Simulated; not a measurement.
# Metal on semiconductor: Si/AlP/CoSi2, part 4 of 5

Wanted: barrier heights, local density of states and T(E) for Si/AlP/CoSi2. The semiconductor is Si diamond(111), undoped, with its far face capped by hydrogen, and the metal is CoSi2 fluorite(111), with AlP zinc blende(111) between them (whole bilayers). After relaxation the nearest pair at the metal is Si–Al at 2.50 Å, along the normal. The common net has a side of 3.868 Å, which strains the semiconductor by +0.0 %, the layer between by -0.7 % and the metal by +2.1 %, against typed lattice constants near PBE's. The first steps treat the bulk crystals alone.

PBE DFT, plane waves, PAW files (the session's first sound run).

So far. Step 4 (Relaxing the interfaces): The largest force component on a free atom ends at 0.011 eV/Å. At one or more of this run's solves the program warned of density in the dipole ramp over its bound, where dipole, forces and levels can be off. Step 5 (The contact's transmission, atomic planes in the …): The semiconductor's channels close between -0.45 and +0.20 eV.

## (6) T(E) from the semiconductor into the metal, atomic planes in the barrier 6, gap between the electrodes 11.98 Å

Level of this step: PBE DFT, plane waves, PAW files; ballistic transmission by layer matching between semi-infinite leads.

System of this step: Si/AlP/CoSi2. The cell holds 54 atoms: 38 Si, 3 P, 3 Al, 9 Co and 1 H. Its edges and angles: a = 3.868 Å, b = 3.868 Å, c = 96.321 Å, α = 90.0°, β = 90.0°, γ = 120.0°. Regions: left electrode, 20 atoms (20 Si); barrier, 6 atoms (3 P and 3 Al); right electrode, 27 atoms (18 Si and 9 Co). Vacuum lies along c.

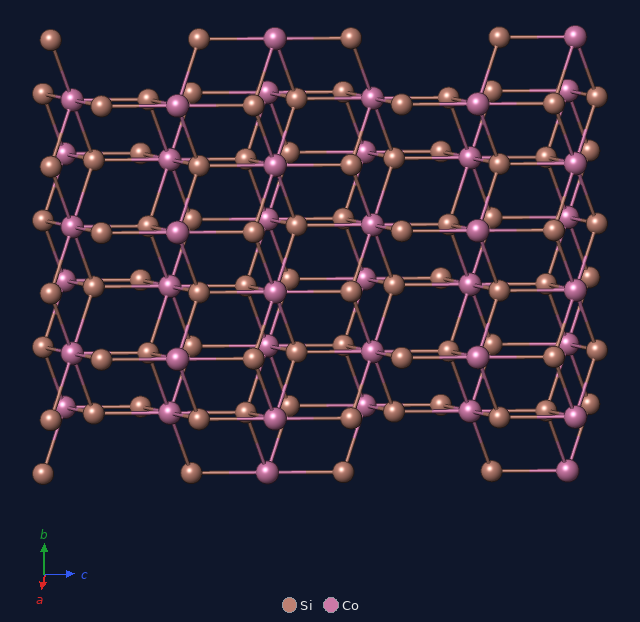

The cell of this step (silicon pink, phosphorus blue, aluminium yellow, cobalt pink, hydrogen light grey). Drawn is a stretch of 17 Å of the 68 Å that the atoms span along c, seen along the normal of the bc plane, with neighbouring cells across it.

A thicker layer between them.

input.yaml

```yaml
crystal:
  lattice:
    - [3.868, 0.0, 0.0]
    - [-1.934, 3.3497862618, 0.0]
    - [0.0, 0.0, 96.3212526758]
  atoms:
    - { symbol: Si, position: [0.66666667, 0.33333333, 0.1609198341] }
    - { symbol: Si, position: [0.0, 0.0, 0.169116452] }
    - { symbol: Si, position: [0.0, 0.0, 0.1937063056] }
    - { symbol: Si, position: [0.33333333, 0.66666667, 0.2019029235] }
    - { symbol: Si, position: [0.33333333, 0.66666667, 0.2264927772] }
    - { symbol: Si, position: [0.66666667, 0.33333333, 0.2346893951] }
    - { symbol: Si, position: [0.66666667, 0.33333333, 0.2592792487] }
    - { symbol: Si, position: [0.0, 0.0, 0.2674758666] }
    - { symbol: Si, position: [0.0, 0.0, 0.2920657203] }
    - { symbol: Si, position: [0.33333333, 0.66666667, 0.3002623382] }
    - { symbol: Si, position: [0.33333333, 0.66666667, 0.3248521918] }
    - { symbol: Si, position: [0.66666667, 0.33333333, 0.3330488097] }
    - { symbol: Si, position: [0.66666667, 0.33333333, 0.3576386634] }
    - { symbol: Si, position: [0.0, 0.0, 0.3658352813] }
    - { symbol: Si, position: [0.0, 0.0, 0.390425135] }
    - { symbol: Si, position: [0.33333333, 0.66666667, 0.3986217528] }
    - { symbol: Si, position: [0.33333333, 0.66666667, 0.4232116065] }
    - { symbol: Si, position: [0.66666667, 0.33333333, 0.4314082244] }
    - { symbol: Si, position: [0.66666667, 0.33333333, 0.4559470431] }
    - { symbol: Si, position: [0.0, 0.0, 0.4637536265] }
    - { symbol: P, position: [0.0, 0.0, 0.4875056628] }
    - { symbol: Al, position: [0.33333333, 0.66666667, 0.4960078209] }
    - { symbol: P, position: [0.33333333, 0.66666667, 0.5204731728] }
    - { symbol: Al, position: [0.66666667, 0.33333333, 0.529099965] }
    - { symbol: P, position: [0.66666667, 0.33333333, 0.5535776577] }
    - { symbol: Al, position: [0.0, 0.0, 0.5621544616] }
    - { symbol: Si, position: [0.0, 0.0, 0.5881577707] }
    - { symbol: Co, position: [0.33333333, 0.66666667, 0.5940921393] }
    - { symbol: Si, position: [0.66666667, 0.33333333, 0.6011293007] }
    - { symbol: Si, position: [0.33333333, 0.66666667, 0.6175843762] }
    - { symbol: Co, position: [0.66666667, 0.33333333, 0.625202073] }
    - { symbol: Si, position: [0.0, 0.0, 0.6328197697] }
    - { symbol: Si, position: [0.66666667, 0.33333333, 0.6492748452] }
    - { symbol: Co, position: [0.0, 0.0, 0.656892542] }
    - { symbol: Si, position: [0.33333333, 0.66666667, 0.6645102388] }
    - { symbol: Si, position: [0.0, 0.0, 0.6809653143] }
    - { symbol: Co, position: [0.33333333, 0.66666667, 0.6885830111] }
    - { symbol: Si, position: [0.66666667, 0.33333333, 0.6962007078] }
    - { symbol: Si, position: [0.33333333, 0.66666667, 0.7126557833] }
    - { symbol: Co, position: [0.66666667, 0.33333333, 0.7202734801] }
    - { symbol: Si, position: [0.0, 0.0, 0.7278911769] }
    - { symbol: Si, position: [0.66666667, 0.33333333, 0.7443462524] }
    - { symbol: Co, position: [0.0, 0.0, 0.7519639492] }
    - { symbol: Si, position: [0.33333333, 0.66666667, 0.7595816459] }
    - { symbol: Si, position: [0.0, 0.0, 0.7760367214] }
    - { symbol: Co, position: [0.33333333, 0.66666667, 0.7836544182] }
    - { symbol: Si, position: [0.66666667, 0.33333333, 0.791272115] }
    - { symbol: Si, position: [0.33333333, 0.66666667, 0.8077271905] }
    - { symbol: Co, position: [0.66666667, 0.33333333, 0.8153448872] }
    - { symbol: Si, position: [0.0, 0.0, 0.822962584] }
    - { symbol: Si, position: [0.66666667, 0.33333333, 0.8394176595] }
    - { symbol: Co, position: [0.0, 0.0, 0.8470353563] }
    - { symbol: Si, position: [0.33333333, 0.66666667, 0.8546530531] }
    - { symbol: H, position: [0.66666667, 0.33333333, 0.1453469469] }
kpoints:
  mp_grid: { grid: [8, 8, 1] }
scf:
  occupations: { method: fermi_dirac, width: 0.1 }
  max_iter: 150
hamiltonian:
  xc: pbe
efield:
  axis: 3
  dipole_correction: true
output:
  transmission:
    kmesh: [12, 12]
    e_range: [-2.5, 2.5]
    de: 0.05
    leads: [[8, 10], [39, 42]]
  dos: { projected: true, e_range: [-6, 5], de: 0.05 }
  write_potential: true
  write_density: true
  volumetric_format: npy
```

Launch:

```sh
$ dft run input.yaml --threads 8 --pin off --max-ram 24576MiB --backend cpu --events-out ev --progress --plain --runs-dir out
```

Numbers of over 12 decimals in the logs are rounded to 6 here.

The program printed:

```text
[...]
Crystal: 54 atoms, lattice volume = 1248.032 Å³
Basis set: ecut = 420 eV, 24597 PW (Γ)
Bands: 219, of which v1, the nominal top of the filled ones, is band 165 counted from 1 (164 counted from 0)
Symmetry: 6 space group operations
[...]
k-points: 10 of 64 (time reversal used)
[...]
SCF iter   1: F=—  HF=-74205.695442 eV  |F-HF|=—  |Δ(HF+E_count)|=         —  Δρ=5.84e-3  dr2=1.79e1  ethr=1.77e-3  p=-0.058 e·Å  D=-8.39e-3 V/Å  ΔV_dip=0.81 eV  dr2_dipole=8.22e0  V_vac-E_F(+/−)=4.59/3.78 eV  ⟨swp⟩=9.9  Hψ=12550  notcnv=0  defer=95
[...]
SCF iter  15: F=-74205.578733 eV  HF=-74205.578733 eV  |F-HF|=2.11e-8  |Δ(HF+E_count)|=   7.86e-8  Δρ=8.98e-7  dr2=4.42e-8  ethr=3.03e-11  p=-0.051 e·Å  D=-7.43e-3 V/Å  ΔV_dip=0.72 eV  dr2_dipole=8.17e-9  V_vac-E_F(+/−)=4.96/4.24 eV  ⟨swp⟩=16.6  Hψ=9260  notcnv=0
SCF 1 converged in 15 iterations: F = -74205.578733 eV  dr2 = 4.42e-8
[...]
transmission: 149 of 1444 steps passed
transmission: 301 of 1444 steps passed
[...]
transmission: 1444 of 1444 steps passed
[...]
SCF converged after 15 iterations
Free energy (F): -74205.578733 eV
[...]
Internal energy: -74205.173169 eV  (E = F + TS)
E sigma→0 (E₀):  -74205.375951 eV
Entropy (-TS):   -0.405564 eV (-7.510 meV/atom)
Fermi energy:    4.997545 eV
Dipole field:    D = -0.007376 V/Å  (p = -0.050875 e·Å, saw-weighted, corrected)
Work function:   Φ+ = 4.9564 eV   Φ− = 4.2459 eV
[...]
--- Band table (eV; the first three rows and the last of 10) ---
  k-point 0: bands = [... 161 lower, 6.0795, 6.1656, 6.1737, 6.2017, 6.2017, 6.3033, 6.3860, 6.4468, ... 50 higher]
  k-point 1: bands = [... 161 lower, 5.8458, 5.9837, 6.1120, 6.1766, 6.2676, 6.4563, 6.4775, 6.4851, ... 50 higher]
  k-point 2: bands = [... 161 lower, 4.9045, 4.9640, 5.2125, 5.4998, 5.5296, 5.5726, 5.7645, 5.8211, ... 50 higher]
  k-point 9: bands = [... 161 lower, 4.2480, 4.3489, 4.4502, 4.5380, 4.5386, 4.5729, 4.5788, 5.0600, ... 50 higher]
--- Transmission ---
  basis      : 121 plane waves across, 76 finite elements along
  points     : 19, standing for a mesh of 12 x 12
[...]
channels       : 0.000000e0 a spin
[...]
slowest decay  : 0.0947 /Å at (0.0000, 0.0000)
[...]
channels       : 1.270833e0 a spin
[...]
slowest decay  : 0.0678 /Å at (0.4167, 0.0833)
  junction   : crystal 0 to crystal 1, 29.71 to 67.85 Å
    transmission   : 0.000000e0 a spin
[...]
```

It took 3.7 min on 8 threads of Arm Neoverse V2, shared host; peak memory 9.8 GiB.

Numbers from this step:

- free energy: -74205.5787 eV
- Fermi energy: 4.998 eV
- potential step in the lower lead: 29.9 meV
- work function, upper face: 4.956 eV
- work function, lower face: 4.246 eV
- dipole moment: -0.05088 e·Å
- dipole field: -0.007376 V/Å

One spin. Table of transmission, zone mean by energy, zero at the Fermi level:

| energy (eV) | transmission, zone mean |
| --- | --- |
| -2.5000 | 0.470 |
| -2.2500 | 0.281 |
| -2.0000 | 0.0915 |
| -1.8500 | 0.158 |
| -1.7500 | 0.0666 |
| -1.5000 | 0.0299 |
| -1.2500 | 0.00333 |
| -1.0000 | 0.00107 |
| -0.7500 | 4.0e-4 |
| -0.5000 | 4.0e-5 |
| -0.2500 | 0 |
| 0.0000 | 0 |
| 0.2500 | 0 |
| 0.5000 | 7.5e-4 |
| 0.7500 | 0.00119 |
| 1.0000 | 0.00205 |
| 1.2500 | 0.00815 |
| 1.5000 | 0.0702 |
| 1.7500 | 0.247 |
| 2.0000 | 0.342 |
| 2.2500 | 0.590 |
| 2.5000 | 0.713 |

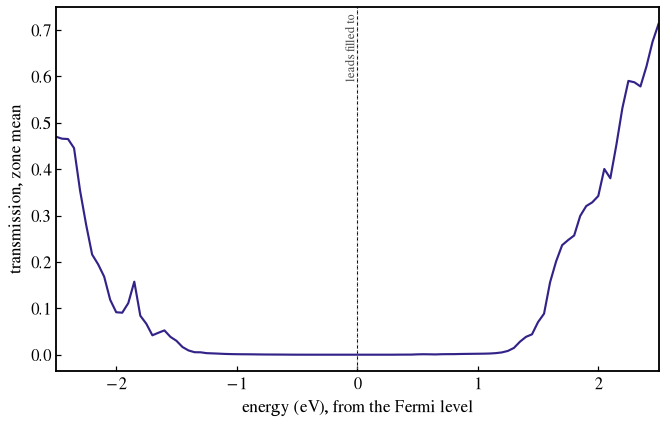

Transmission, zone mean, plotted against energy.

One spin. Table of open channels, zone mean by energy, zero at the Fermi level:

| energy (eV) | lower lead | upper lead |
| --- | --- | --- |
| -2.5000 | 1.72 | 1.40 |
| -2.2500 | 1.55 | 1.23 |
| -2.0000 | 1.55 | 1.55 |
| -1.7500 | 1.34 | 1.92 |
| -1.5000 | 0.854 | 1.90 |
| -1.2500 | 0.646 | 1.42 |
| -1.0000 | 0.354 | 1.63 |
| -0.7500 | 0.146 | 1.88 |
| -0.5000 | 0.0208 | 1.79 |
| -0.2500 | 0 | 1.62 |
| 0.0000 | 0 | 1.27 |
| 0.2500 | 0.0417 | 1.15 |
| 0.5000 | 0.292 | 0.986 |
| 0.7500 | 0.5 | 0.736 |
| 1.0000 | 0.833 | 0.597 |
| 1.2500 | 1.19 | 0.514 |
| 1.5000 | 1.57 | 0.715 |
| 1.7500 | 2.03 | 0.924 |
| 2.0000 | 2.28 | 1.22 |
| 2.2500 | 2.03 | 1.62 |
| 2.5000 | 1.83 | 1.83 |

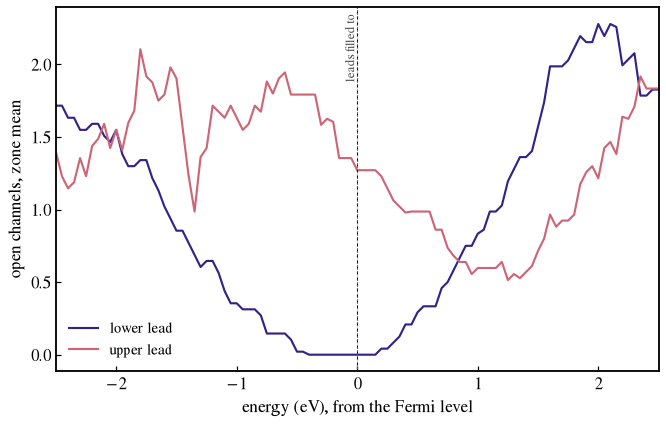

Open channels, zone mean against energy.

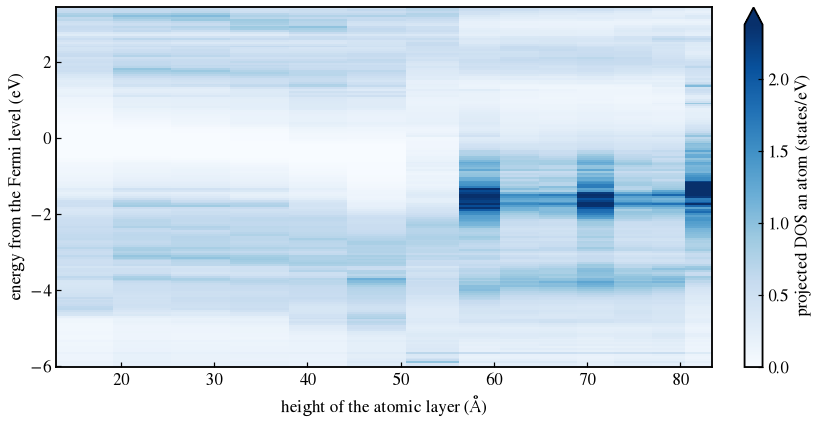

Projected DOS an atom over height of the atomic layer and energy from the Fermi level. Layers: H Si Si Si Si Si Si Si Si Si Si Si Si Si Si Si Si Si Si Si Si P Al P Al P Al Si Co Si Si Co Si Si Co Si Si Co Si Si Co Si Si Co Si Si Co Si Si Co Si Si Co Si; projections on atoms miss part of the total, and the computed bands can run out at the top of the range; a column is the mean of 4 neighbouring layers, the last of those left over.

The semiconductor's channels close between -0.45 and +0.20 eV. In the worse lead the potential repeats within 30 meV, which the program flags as too much for a lead, so the lead is short or a field runs through it.

## (7) T(E) from the semiconductor into the metal, atomic planes in the barrier 8, gap between the electrodes 15.17 Å

System of this step: Si/AlP/CoSi2. The cell holds 56 atoms: 38 Si, 4 P, 4 Al, 9 Co and 1 H. Its edges and angles: a = 3.868 Å, b = 3.868 Å, c = 99.510 Å, α = 90.0°, β = 90.0°, γ = 120.0°. Regions: left electrode, 20 atoms (20 Si); barrier, 8 atoms (4 P and 4 Al); right electrode, 27 atoms (18 Si and 9 Co). Vacuum lies along c.

A thicker layer between them.

input.yaml

```yaml
crystal:
  lattice:
    - [3.868, 0.0, 0.0]
    - [-1.934, 3.3497862618, 0.0]
    - [0.0, 0.0, 99.5099181327]
  atoms:
    - { symbol: Si, position: [0.66666667, 0.33333333, 0.155763368] }
    - { symbol: Si, position: [0.0, 0.0, 0.163697336] }
    - { symbol: Si, position: [0.0, 0.0, 0.1874992399] }
    - { symbol: Si, position: [0.33333333, 0.66666667, 0.1954332078] }
    - { symbol: Si, position: [0.33333333, 0.66666667, 0.2192351117] }
    - { symbol: Si, position: [0.66666667, 0.33333333, 0.2271690797] }
    - { symbol: Si, position: [0.66666667, 0.33333333, 0.2509709836] }
    - { symbol: Si, position: [0.0, 0.0, 0.2589049516] }
    - { symbol: Si, position: [0.0, 0.0, 0.2827068555] }
    - { symbol: Si, position: [0.33333333, 0.66666667, 0.2906408234] }
    - { symbol: Si, position: [0.33333333, 0.66666667, 0.3144427273] }
    - { symbol: Si, position: [0.66666667, 0.33333333, 0.3223766953] }
    - { symbol: Si, position: [0.66666667, 0.33333333, 0.3461785992] }
    - { symbol: Si, position: [0.0, 0.0, 0.3541125671] }
    - { symbol: Si, position: [0.0, 0.0, 0.377914471] }
    - { symbol: Si, position: [0.33333333, 0.66666667, 0.385848439] }
    - { symbol: Si, position: [0.33333333, 0.66666667, 0.4096503429] }
    - { symbol: Si, position: [0.66666667, 0.33333333, 0.4175843109] }
    - { symbol: Si, position: [0.66666667, 0.33333333, 0.4413368152] }
    - { symbol: Si, position: [0.0, 0.0, 0.4488932468] }
    - { symbol: P, position: [0.0, 0.0, 0.4718841801] }
    - { symbol: Al, position: [0.33333333, 0.66666667, 0.4801138976] }
    - { symbol: P, position: [0.33333333, 0.66666667, 0.5037952893] }
    - { symbol: Al, position: [0.66666667, 0.33333333, 0.5121456471] }
    - { symbol: P, position: [0.66666667, 0.33333333, 0.5358389842] }
    - { symbol: Al, position: [0.0, 0.0, 0.544189342] }
    - { symbol: P, position: [0.0, 0.0, 0.5678826791] }
    - { symbol: Al, position: [0.33333333, 0.66666667, 0.5761846504] }
    - { symbol: Si, position: [0.33333333, 0.66666667, 0.6013547174] }
    - { symbol: Co, position: [0.66666667, 0.33333333, 0.6070989269] }
    - { symbol: Si, position: [0.0, 0.0, 0.6139105917] }
    - { symbol: Si, position: [0.66666667, 0.33333333, 0.6298383858] }
    - { symbol: Co, position: [0.0, 0.0, 0.6372119834] }
    - { symbol: Si, position: [0.33333333, 0.66666667, 0.644585581] }
    - { symbol: Si, position: [0.0, 0.0, 0.6605133751] }
    - { symbol: Co, position: [0.33333333, 0.66666667, 0.6678869727] }
    - { symbol: Si, position: [0.66666667, 0.33333333, 0.6752605703] }
    - { symbol: Si, position: [0.33333333, 0.66666667, 0.6911883644] }
    - { symbol: Co, position: [0.66666667, 0.33333333, 0.698561962] }
    - { symbol: Si, position: [0.0, 0.0, 0.7059355597] }
    - { symbol: Si, position: [0.66666667, 0.33333333, 0.7218633537] }
    - { symbol: Co, position: [0.0, 0.0, 0.7292369514] }
    - { symbol: Si, position: [0.33333333, 0.66666667, 0.736610549] }
    - { symbol: Si, position: [0.0, 0.0, 0.7525383431] }
    - { symbol: Co, position: [0.33333333, 0.66666667, 0.7599119407] }
    - { symbol: Si, position: [0.66666667, 0.33333333, 0.7672855383] }
    - { symbol: Si, position: [0.33333333, 0.66666667, 0.7832133324] }
    - { symbol: Co, position: [0.66666667, 0.33333333, 0.79058693] }
    - { symbol: Si, position: [0.0, 0.0, 0.7979605276] }
    - { symbol: Si, position: [0.66666667, 0.33333333, 0.8138883217] }
    - { symbol: Co, position: [0.0, 0.0, 0.8212619193] }
    - { symbol: Si, position: [0.33333333, 0.66666667, 0.828635517] }
    - { symbol: Si, position: [0.0, 0.0, 0.844563311] }
    - { symbol: Co, position: [0.33333333, 0.66666667, 0.8519369087] }
    - { symbol: Si, position: [0.66666667, 0.33333333, 0.8593105063] }
    - { symbol: H, position: [0.66666667, 0.33333333, 0.1406894937] }
kpoints:
  mp_grid: { grid: [8, 8, 1] }
scf:
  occupations: { method: fermi_dirac, width: 0.1 }
  max_iter: 150
hamiltonian:
  xc: pbe
efield:
  axis: 3
  dipole_correction: true
output:
  transmission:
    kmesh: [12, 12]
    e_range: [-2.5, 2.5]
    de: 0.05
    leads: [[8, 10], [41, 44]]
  dos: { projected: true, e_range: [-6, 5], de: 0.05 }
  write_potential: true
  write_density: true
  volumetric_format: npy
```

The program printed:

```text
[...]
Crystal: 56 atoms, lattice volume = 1289.347 Å³
Basis set: ecut = 420 eV, 25449 PW (Γ)
Bands: 225, of which v1, the nominal top of the filled ones, is band 169 counted from 1 (168 counted from 0)
Symmetry: 6 space group operations
[...]
k-points: 10 of 64 (time reversal used)
[...]
points     : 19, standing for a mesh of 12 x 12
[...]
channels       : 0.000000e0 a spin
[...]
slowest decay  : 0.0946 /Å at (0.0000, 0.0000)
[...]
channels       : 1.270833e0 a spin
[...]
slowest decay  : 0.0678 /Å at (0.4167, 0.0833)
  junction   : crystal 0 to crystal 1, 29.71 to 71.04 Å
    transmission   : 0.000000e0 a spin
[...]
[key lines of the parts left out:]
SCF converged after 18 iterations
Free energy (F): -75500.006986 eV
Fermi energy:    5.037804 eV
Dipole field:    D = -0.007195 V/Å  (p = -0.051266 e·Å, saw-weighted, corrected)
Work function:   Φ+ = 4.9588 eV   Φ− = 4.2428 eV
```

It took 4.2 min on 8 threads; peak memory 10 GiB.

The semiconductor's channels close between -0.45 and +0.20 eV. In the worse lead the potential repeats within 30 meV, which the program flags as too much for a lead, so the lead is short or a field runs through it.

## (8) The series together

Times are for 8 threads of Arm Neoverse V2, shared host. The series side by side:

| no. | gap between the electrodes (Å) | potential step in the lower lead (meV) | time | memory (GiB) |
| --- | --- | --- | --- | --- |
| 1 | 8.79 | 28.8 | 3.3 min | 9.3 |
| 2 | 11.98 | 29.9 | 3.7 min | 9.8 |
| 3 | 15.17 | 30.1 | 4.2 min | 10 |

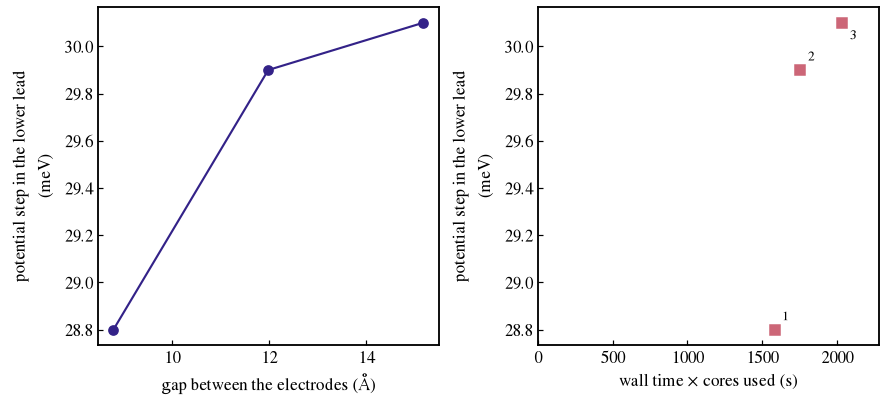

The series as plots; the last panel sets the first result against cost, with the runs numbered as in the table.

The runs together. Transmission, zone mean against energy, zero at the Fermi level:

| energy (eV) | 8.79 | 11.98 | 15.17 |
| --- | --- | --- | --- |
| -2.5000 | 0.627 | 0.470 | 0.346 |
| -2.2500 | 0.236 | 0.281 | 0.347 |
| -2.0000 | 0.105 | 0.0915 | 0.161 |
| -1.7500 | 0.0724 | 0.0666 | 0.0711 |
| -1.5000 | 0.0453 | 0.0299 | 0.0417 |
| -1.2500 | 0.00982 | 0.00333 | 0.00133 |
| -1.0000 | 0.00334 | 0.00107 | 3.8e-4 |
| -0.7500 | 0.00135 | 4.0e-4 | 1.3e-4 |
| -0.5000 | 1.2e-4 | 4.0e-5 | 1.4e-5 |
| -0.2500 | 0 | 0 | 0 |
| 0.0000 | 0 | 0 | 0 |
| 0.2500 | 0 | 0 | 0 |
| 0.5000 | 0.00763 | 7.5e-4 | 5.4e-4 |
| 0.7500 | 0.00607 | 0.00119 | 3.6e-4 |
| 1.0000 | 0.0123 | 0.00205 | 3.6e-4 |
| 1.2500 | 0.0254 | 0.00815 | 0.00147 |
| 1.5000 | 0.0956 | 0.0702 | 0.0767 |
| 1.7500 | 0.299 | 0.247 | 0.206 |
| 2.0000 | 0.426 | 0.342 | 0.296 |
| 2.2500 | 0.616 | 0.590 | 0.453 |
| 2.5000 | 0.743 | 0.713 | 0.730 |

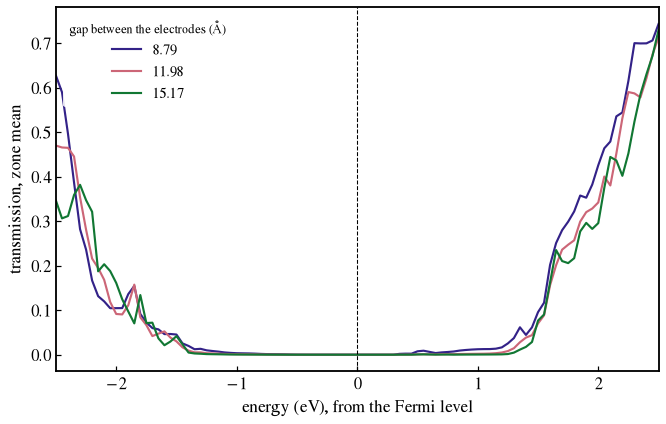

Transmission, zone mean, plotted against energy.

(Continued in part 5 of 5.)

[Logs are printed without paths, hosts, clocks, repeated set-up lines and the standing remarks that a program may print on its own settings, such as how far it seeks lower states.]

[Hosts, paths, dates, database ids (printed as entryN), source tags and the programs' standing remarks are cut or masked in the printed files.]
